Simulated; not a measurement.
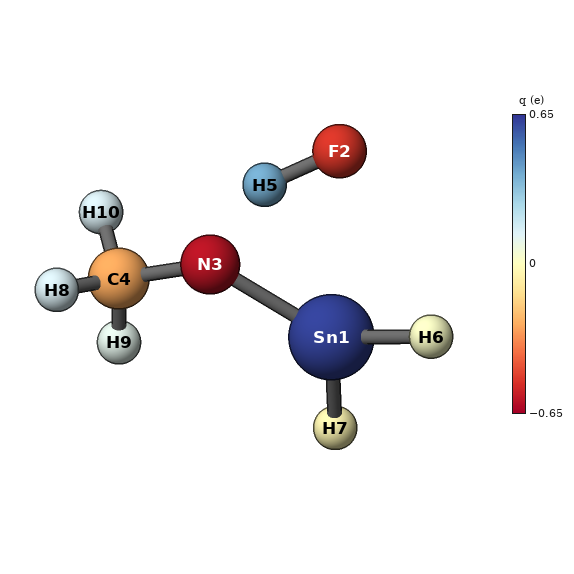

Atoms are coloured by their Mulliken charges. The computed structure is the end point of a PBE0-D4/def2-TZVP saddle-point search. Properties computed with RKS PBE0-D4/def2-TZVP, core potentials on Sn.

Give the Mulliken charges atom by atom.

```json
{"atom": "Sn1", "value (e)": "0.62"}
{"atom": "F2", "value (e)": "−0.50"}
{"atom": "N3", "value (e)": "−0.59"}
{"atom": "C4", "value (e)": "−0.26"}
{"atom": "H5", "value (e)": "0.38"}
{"atom": "H6", "value (e)": "0.02"}
{"atom": "H7", "value (e)": "−0.03"}
{"atom": "H8", "value (e)": "0.13"}
{"atom": "H9", "value (e)": "0.10"}
{"atom": "H10", "value (e)": "0.13"}
```

Mulliken values depend strongly on the basis set and can even reverse the polarity of a bond.

Run time: the PBE0-D4/def2-TZVP vibrational analysis behind this (10 atoms in its input) took 1.8 min (wall time) on 4 threads of Arm Neoverse V2. The host was shared, and the program was a development build.
